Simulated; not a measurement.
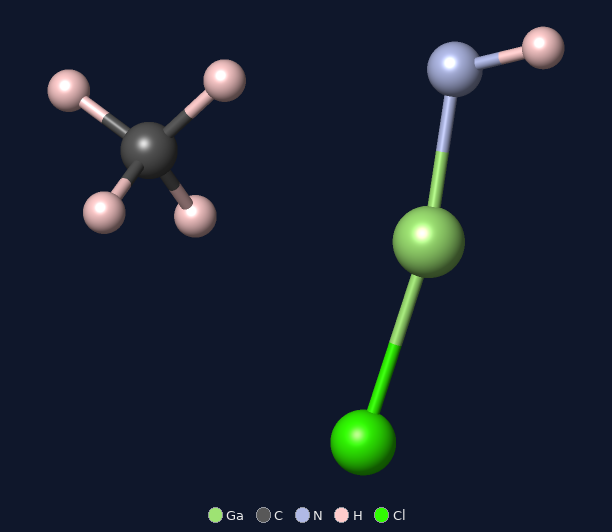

Harmonic vibrations computed with RKS PBE0-D4/def2-TZVP at a stationary point of the same level.

**Is this a minimum or a saddle point?**

A minimum: no imaginary frequency, and the lowest mode lies at 64 cm⁻¹.

**List the wavenumbers.**

21 modes: 64, 69, 74, 93, 97, 153, 164, 247, 429, 807, 884, 1328, 1332, 1333, 1555, 1560, 3031, 3148, 3156, 3161, 3500 cm⁻¹.

Cost: the PBE0-D4/def2-TZVP vibrational analysis behind this (9 atoms in its input) took 93 s of wall time on 4 threads of AMD EPYC 7B13. The host was shared, so the time is rough. The program was a development build.
